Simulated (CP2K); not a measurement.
# 2-carboxyfuran: O 1s absorption

The O K edge of one free molecule of 2-carboxyfuran (C₅H₄O₃), computed by linear-response time-dependent DFT in CP2K (PBE with 45 % exact exchange, aug-cc-pVDZ basis) at a relaxed geometry; the core level is corrected by the GW2X method. Each line is drawn as a Gaussian of 0.6 eV full width. Dashed lines mark the ionisation thresholds.

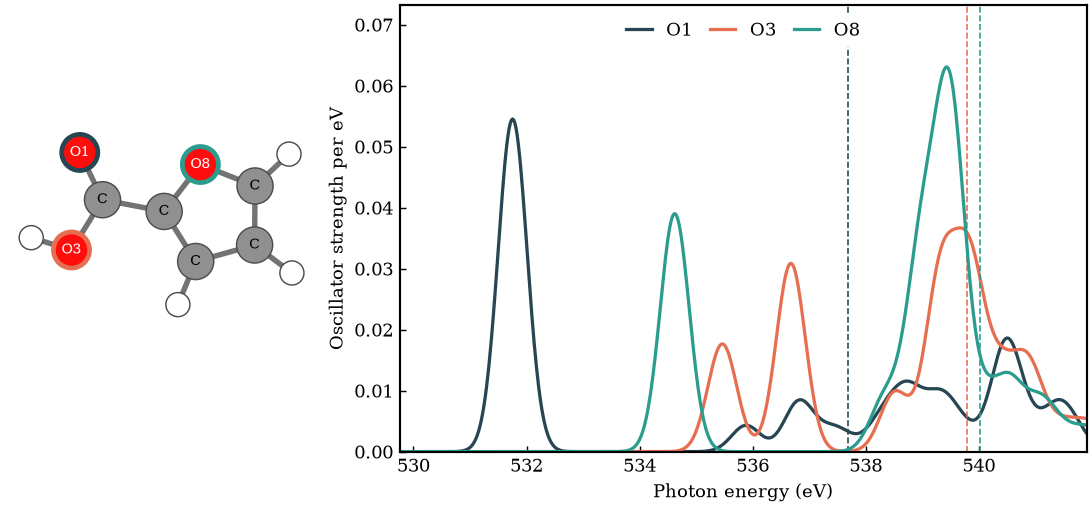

The first maxima lie at 531.8 eV for O1 (bonded to C), 534.6 eV for O8 (bonded to two C) and 535.5 eV for O3 (bonded to C and H). The level of O8 is the deepest: its ionisation energy, 540.0 eV, exceeds that of O1 by 2.3 eV. Measured lines are widened by vibrations, which aren't included, and lines and thresholds may lie up to about 3 eV away. Past the threshold the finite basis replaces the continuum by separate lines, which shouldn't be read one by one.

The run (CP2K, core-level spectrum, PBEh(45%), all-electron, C5H4O3, 12 atoms, basis aug-cc-pVDZ) took 67 s on 2 threads of Arm Neoverse N1, shared host.
